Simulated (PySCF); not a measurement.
Geometry relaxation, with input and output: AlHSO

System: AlHSO.
Method: RKS PBE-D4/def2-SVP, density fitting (PySCF 2.14.0).

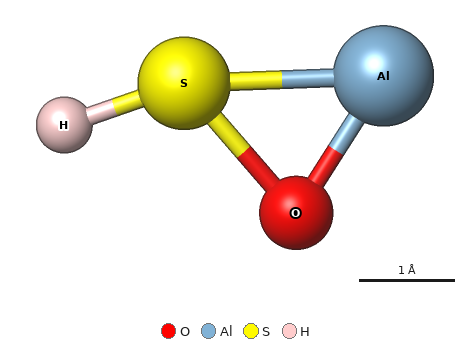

Fig. 1: The input geometry (ball-and-stick view, seen on its broad side). Sticks mark near contacts. Bond lengths as drawn: Al–O 1.71 Å, Al–S 2.10 Å, H–S 1.36 Å and O–S 1.81 Å.

The input:
```python
import json, numpy as np
from pyscf import gto, scf, dft, mp, cc
EV, BOHR = 27.211386245988, 0.529177210903
mol = gto.M(atom="""
O 0.948985 -0.803724 0.442124
Al -0.086411 0.386529 -0.221855
S -0.745912 -1.328556 0.794609
H -0.758762 -2.611285 1.246319
""", basis="def2-svp", charge=0, spin=0, max_memory=4335, verbose=0)
def mean_field(mol, dm=None):
    mf = dft.RKS(mol, xc="pbe").density_fit()
    mf.conv_tol = 1e-9; mf.grids.level = 4
    mf.kernel(dm0=dm)
    if not mf.converged: mf = mf.newton().run(mf.mo_coeff, mf.mo_occ)
    assert mf.converged
    return mf
def d4(mol):
    from pyscf.dispersion.dftd4 import DFTD4Dispersion
    real = gto.M(atom=[(mol.atom_pure_symbol(i), mol.atom_coord(i)) for i in range(4)], unit='B', charge=mol.charge, spin=None, basis='def2-svp', verbose=0)
    r = DFTD4Dispersion(real, xc="pbe", atm=True).get_dispersion(grad=True); return r["energy"], r["gradient"]
def energy_and_gradient(mol, dm=None):
    mf = mean_field(mol, dm); e, g = d4(mol)
    return mf, (mf.e_tot + e) * EV, (mf.nuc_grad_method().kernel()[:4] + g) * EV / BOHR
out = {}
# rational-function steps on a BFGS-updated Hessian; the first Hessian (eV/A^2) comes from GFN2-xTB
H = np.load("h0.npy"); x = mol.atom_coords(unit="A").ravel(); dm = old = None; trust = 0.2; steps = []
for it in range(90):
    mol.set_geom_(x.reshape(-1, 3), unit="A"); mf, e, g = energy_and_gradient(mol, dm); g = g.ravel(); dm = mf.make_rdm1()
    print(f"relax step {it + 1}: E = {e:.6f} eV, largest force component {abs(g).max():.4f} eV/A", flush=True); steps.append([e, x.reshape(-1, 3).tolist(), (-g).reshape(-1, 3).tolist()])
    if abs(g).max() < 0.03: out['converged'] = True; break
    if old is not None:
        s, z = x - old[0], g - old[1]
        if s @ z > 1e-8: H = H + np.outer(z, z) / (s @ z) - np.outer(H @ s, H @ s) / (s @ H @ s)
        trust = max(0.03, trust / 2) if e > old[2] + 1e-4 else min(0.35, trust * 1.3)
    w, V = np.linalg.eigh(H); w = np.maximum(abs(w), 0.08); f = V.T @ g; M = np.diag(np.append(w, 0.0)); M[-1, :-1] = M[:-1, -1] = f
    dx = V @ (-f / (w - np.linalg.eigvalsh(M)[0])); big = np.linalg.norm(dx.reshape(-1, 3), axis=1).max(); dx *= min(1, trust / big)
    old = (x, g, e); x = x + dx
out.update(energy=e, forces=steps[-1][2], positions=steps[-1][1], steps=steps)
out['s2'] = mf.spin_square()[0]; out['nelec'] = mol.nelec
print(f"Total energy {out['energy']:.6f} eV, <S^2> {out['s2']:.4f}")
json.dump(out, open("out.json", "w"), default=float)
```

Run as:
```bash
OMP_NUM_THREADS=2 python run.py
```

Log:
```
relax step 1: E = -19476.273023 eV, largest force component 4.6061 eV/A
relax step 2: E = -19476.694012 eV, largest force component 4.3760 eV/A
relax step 3: E = -19477.289741 eV, largest force component 2.0500 eV/A
relax step 4: E = -19477.405677 eV, largest force component 2.3559 eV/A
relax step 5: E = -19477.645123 eV, largest force component 1.8635 eV/A
relax step 6: E = -19477.485787 eV, largest force component 3.2150 eV/A
relax step 7: E = -19477.858536 eV, largest force component 0.9828 eV/A
relax step 8: E = -19477.833726 eV, largest force component 1.2898 eV/A
relax step 9: E = -19477.894179 eV, largest force component 0.6798 eV/A
relax step 10: E = -19477.916421 eV, largest force component 0.6539 eV/A
relax step 11: E = -19477.935033 eV, largest force component 0.4820 eV/A
relax step 12: E = -19477.927716 eV, largest force component 0.8498 eV/A
relax step 13: E = -19477.958596 eV, largest force component 0.1909 eV/A
relax step 14: E = -19477.969735 eV, largest force component 0.1624 eV/A
relax step 15: E = -19477.955178 eV, largest force component 0.8803 eV/A
relax step 16: E = -19477.984225 eV, largest force component 0.2365 eV/A
relax step 17: E = -19477.988312 eV, largest force component 0.1302 eV/A
relax step 18: E = -19477.989740 eV, largest force component 0.0583 eV/A
relax step 19: E = -19477.990043 eV, largest force component 0.0214 eV/A
```

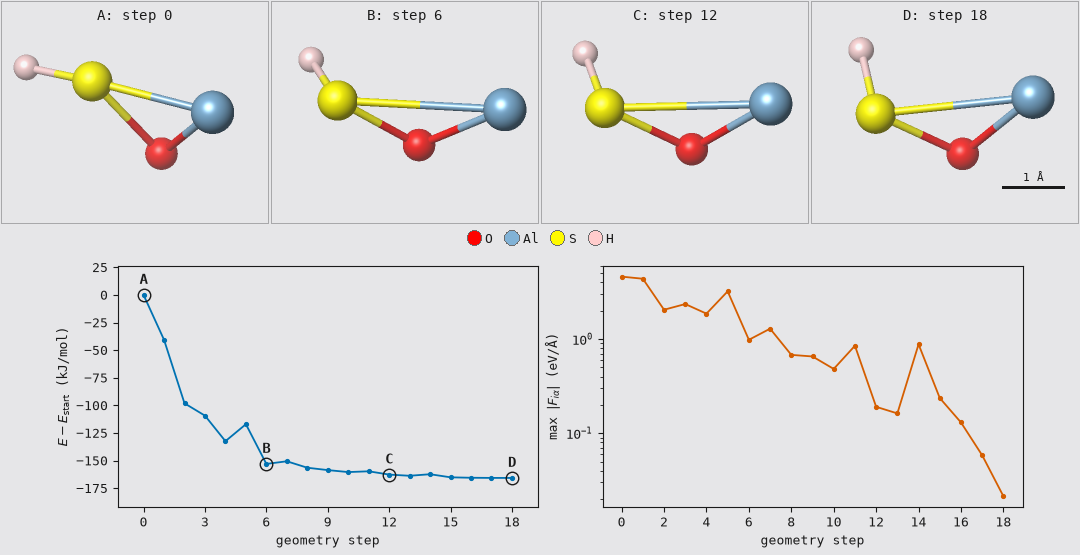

Fig. 2: Frames of the relaxation (ball-and-stick view, seen at a tilt) above the curves, on which the letters mark them (the first geometry is step 0 here and step 1 in the log).

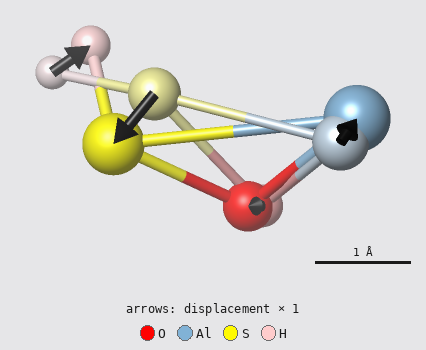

Fig. 3: Start (faint) and end (solid) with the displacements as black arrows, at true length (ball-and-stick view, seen at a tilt). The two geometries are laid on each other by the best rigid fit. The largest move after the best rigid fit is that of S3, 0.68 Å. By element the largest moves are S 0.68 Å, H 0.50 Å, Al 0.34 Å, O 0.20 Å. Among the contacts that change: Al2–S3 2.100 → 2.603 Å, O1–S3 1.809 → 1.706 Å, O1–Al2 1.712 → 1.809 Å, S3–H4 1.360 → 1.376 Å. Among the angles that change: Al2–S3–H4 159.1° → 100.4°, Al2–O1–S3 73.2° → 95.5°, O1–Al2–S3 55.5° → 40.7°. Over 18 geometry steps the energy falls by 165.7 kJ/mol. The largest force component goes from 4.6 to 0.021 eV/Å. (Atoms are counted from 1 in the order of the input.)

```
Total energy -19477.990043 eV, <S^2> 0.0000
```

Trajectory as extended XYZ (Å, eV, eV/Å), 19 frames, from step=1 to step=19:
```
4
Properties=species:S:1:pos:R:3:forces:R:3 step=1 energy=-19476.27302
O     0.9490   -0.8037    0.4421   -0.0107  -2.1225   1.1318
Al   -0.0864    0.3865   -0.2219    0.4311   4.6061  -2.8824
S    -0.7459   -1.3286    0.7946   -1.4239  -2.0832   1.9339
H    -0.7588   -2.6113    1.2463    1.0036  -0.4007  -0.1830
4
Properties=species:S:1:pos:R:3:forces:R:3 step=2 energy=-19476.69401
O     0.8081   -0.9264    0.5136    3.1746   1.1437  -0.8046
Al   -0.0693    0.4876   -0.3057    1.0050   1.5579  -1.4208
S    -0.6970   -1.2945    0.8389   -4.3760  -2.6907   2.7286
H    -0.6839   -2.6239    1.2144    0.1955  -0.0114  -0.5029
4
Properties=species:S:1:pos:R:3:forces:R:3 step=3 energy=-19477.28974
O     0.7895   -0.9599    0.5028   -1.1921   1.5027  -0.3894
Al    0.0264    0.5081   -0.3794    0.9867  -0.5515  -0.1085
S    -0.9081   -1.2640    0.9876    0.9639  -2.0500   0.8701
H    -0.5500   -2.6415    1.1503   -0.7576   1.0983  -0.3733
4
Properties=species:S:1:pos:R:3:forces:R:3 step=4 energy=-19477.40568
O     0.8115   -0.7300    0.7367   -2.3559   0.4716  -1.0199
Al    0.0458    0.3750   -0.6894    0.9704  -1.0096   0.9324
S    -0.8763   -1.3583    0.9814    0.9365   1.4718   0.3697
H    -0.6219   -2.6446    1.2314    0.4470  -0.9339  -0.2821
4
Properties=species:S:1:pos:R:3:forces:R:3 step=5 energy=-19477.64512
O     0.7527   -0.7063    0.4334   -0.7539  -1.8635   1.6863
Al   -0.0083    0.4546   -0.5791   -0.6027   0.8850  -1.0396
S    -0.7266   -1.3698    1.2975    0.9907   0.6623  -0.1565
H    -0.6595   -2.7367    1.1079    0.3663   0.3169  -0.4891
4
Properties=species:S:1:pos:R:3:forces:R:3 step=6 energy=-19477.48579
O     0.6145   -0.8320    0.6750    1.3154   1.7969  -1.0714
Al    0.2223    0.3718   -0.6836    0.0839  -0.7610   0.7393
S    -0.8300   -1.2193    1.3745   -0.3391  -3.2150  -0.6937
H    -0.6490   -2.6781    0.8949   -1.0599   2.1791   1.0261
4
Properties=species:S:1:pos:R:3:forces:R:3 step=7 energy=-19477.85854
O     0.6707   -0.8378    0.6125    0.3598   0.9828  -0.6012
Al    0.1813    0.3603   -0.6934    0.1558  -0.6080   0.4288
S    -0.8191   -1.2600    1.2844   -0.1529  -0.6588   0.1969
H    -0.6756   -2.6199    1.0578   -0.3625   0.2836  -0.0264
4
Properties=species:S:1:pos:R:3:forces:R:3 step=8 energy=-19477.83373
O     0.7301   -0.7168    0.6397   -0.1754  -0.8748   0.6802
Al    0.1299    0.4522   -0.5288   -0.2693   0.3589  -0.5858
S    -0.7553   -1.3537    1.2689    0.1770  -0.7752  -0.0743
H    -0.7468   -2.7398    0.8781    0.2676   1.2898  -0.0187
4
Properties=species:S:1:pos:R:3:forces:R:3 step=9 energy=-19477.89418
O     0.7107   -0.7233    0.6036   -0.3164  -0.5877   0.5726
Al    0.1037    0.3965   -0.6244   -0.1866   0.1321  -0.3423
S    -0.7536   -1.3384    1.3170    0.3602  -0.2242  -0.1088
H    -0.7032   -2.6944    0.9608    0.1433   0.6798  -0.1202
4
Properties=species:S:1:pos:R:3:forces:R:3 step=10 energy=-19477.91642
O     0.6634   -0.7202    0.7213    0.6050   0.5906  -0.4209
Al    0.1267    0.3443   -0.6572    0.0621  -0.3645   0.2375
S    -0.8018   -1.3313    1.2555   -0.6539  -0.0030   0.4193
H    -0.6272   -2.6479    0.9445   -0.0119  -0.2236  -0.2357
4
Properties=species:S:1:pos:R:3:forces:R:3 step=11 energy=-19477.93503
O     0.6371   -0.5783    0.7603   -0.4820   0.1770  -0.2754
Al   -0.0312    0.3166   -0.6973    0.1731  -0.4468   0.4717
S    -0.7951   -1.3950    1.2698    0.4273  -0.1367  -0.1400
H    -0.4425   -2.7005    0.9367   -0.1181   0.4056  -0.0549
4
Properties=species:S:1:pos:R:3:forces:R:3 step=12 energy=-19477.92772
O     0.6818   -0.6956    0.6732   -0.0872  -0.5700   0.8498
Al    0.1114    0.3208   -0.6300   -0.3063   0.3715  -0.6097
S    -0.7831   -1.3513    1.3472    0.4529   0.1264  -0.1799
H    -0.6352   -2.6382    0.8893   -0.0586   0.0741  -0.0612
4
Properties=species:S:1:pos:R:3:forces:R:3 step=13 energy=-19477.95860
O     0.6742   -0.6759    0.7425    0.0670   0.0592   0.0375
Al    0.1144    0.3077   -0.6546   -0.0563  -0.1471   0.0427
S    -0.7907   -1.3518    1.3081   -0.0208   0.1909   0.0758
H    -0.6214   -2.6404    0.8816    0.0115  -0.1029  -0.1570
4
Properties=species:S:1:pos:R:3:forces:R:3 step=14 energy=-19477.96973
O     0.6662   -0.6340    0.8010   -0.0021   0.0830   0.0052
Al    0.0878    0.2993   -0.6314   -0.0238  -0.1624   0.0791
S    -0.7989   -1.3754    1.2790    0.0581  -0.0171  -0.0137
H    -0.5637   -2.6545    0.8231   -0.0326   0.0962  -0.0705
4
Properties=species:S:1:pos:R:3:forces:R:3 step=15 energy=-19477.95518
O     0.6382   -0.5156    0.9736   -0.8803  -0.2842  -0.2455
Al    0.0162    0.2586   -0.5688    0.1745  -0.1783   0.3105
S    -0.8283   -1.4434    1.2042    0.8366  -0.0570  -0.2245
H    -0.4311   -2.6749    0.6638   -0.1299   0.5191   0.1610
4
Properties=species:S:1:pos:R:3:forces:R:3 step=16 energy=-19477.98423
O     0.6575   -0.5800    0.9059   -0.2179   0.0047  -0.0862
Al    0.0710    0.2548   -0.5982    0.0343  -0.1469   0.1734
S    -0.8075   -1.4031    1.2571    0.2365  -0.0877  -0.1446
H    -0.5224   -2.6442    0.7070   -0.0534   0.2292   0.0578
4
Properties=species:S:1:pos:R:3:forces:R:3 step=17 energy=-19477.98831
O     0.6652   -0.5945    0.9166   -0.0587  -0.0249   0.0249
Al    0.0907    0.2497   -0.5748   -0.0056  -0.0337  -0.0008
S    -0.8072   -1.4001    1.2471    0.0831  -0.0720  -0.0424
H    -0.5444   -2.6322    0.6781   -0.0195   0.1302   0.0187
4
Properties=species:S:1:pos:R:3:forces:R:3 step=18 energy=-19477.98974
O     0.6685   -0.6002    0.9377    0.0557   0.0583  -0.0497
Al    0.1066    0.2152   -0.5799    0.0056  -0.0261   0.0515
S    -0.8035   -1.3945    1.2593   -0.0514  -0.0473  -0.0204
H    -0.5639   -2.6071    0.6496   -0.0105   0.0145   0.0189
4
Properties=species:S:1:pos:R:3:forces:R:3 step=19 energy=-19477.99004
O     0.6689   -0.6018    0.9377    0.0118   0.0001  -0.0013
Al    0.1047    0.2202   -0.5715   -0.0006   0.0002  -0.0035
S    -0.8070   -1.3984    1.2522   -0.0214   0.0149   0.0181
H    -0.5642   -2.6119    0.6504    0.0096  -0.0157  -0.0130
```

Summary:

- outcome: converged
- total energy: −19477.9900 eV
- largest force (length of the vector) at the end: 0.032 eV/Å
- hardware: 2 threads of INTEL XEON PLATINUM @ 2.30GHz, 23 GiB of memory available, shared host
- wall time: 46 s (CPU time 86 s)
- peak memory: 0.56 GiB

Hardware used: 2 threads of Intel Xeon Platinum 8581C. The machine was shared with other jobs.
